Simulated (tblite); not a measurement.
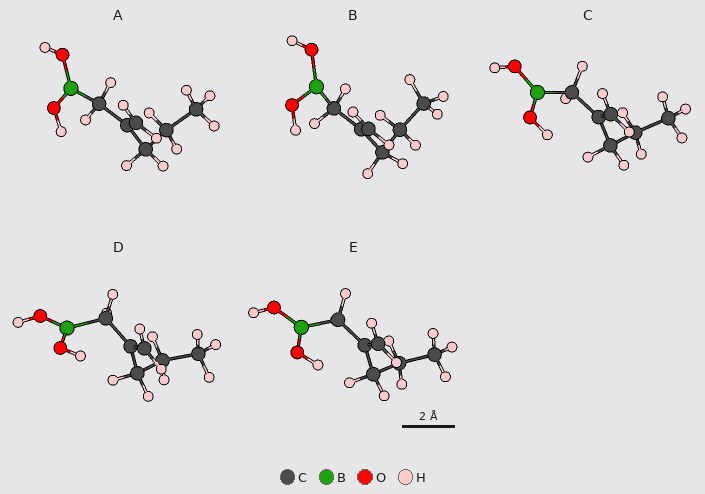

5 geometries from one relaxation of C₆H₁₃BO₂, in shuffled order. The picture is a ball-and-stick view, seen at a tilt.

The calculation used GFN2-xTB geometry optimisation, gas phase (tblite 0.8.0). 

Question: Order the frames from highest to lowest energy.

Answer: B, A, C, E, D. They are steps 0, 106, 139, 153, 220, at +26.9 kcal/mol, +2.09 kcal/mol, +1.27 kcal/mol, +0.74 kcal/mol relative to the last. The largest move after the best rigid fit is that of an H atom, 2.68 Å. By element the largest moves are H 2.68 Å, O 2.12 Å, C 1.01 Å, B 0.73 Å. Among the contacts that change: B–O 1.469 → 1.358 Å, B–O 1.454 → 1.347 Å, H–O 0.996 → 0.959 Å, C–C 1.467 → 1.500 Å. Bond angles that change, for instance: C–C–H 113.7° → 108.8°, C–B–O 117.0° → 121.9°, C–C–C 107.3° → 112.1°. Groups turn about C–C by about 85°, C–C by about 25°, C–C by about 20°. After 220 geometry steps the energy has fallen by 26.9 kcal/mol.

The GFN2-xTB geometry optimisation behind this (22 atoms in its input) took 2.8 s (wall time) on one thread of Arm Neoverse N1, with a peak memory of 0.18 GiB. The host was shared with other jobs.
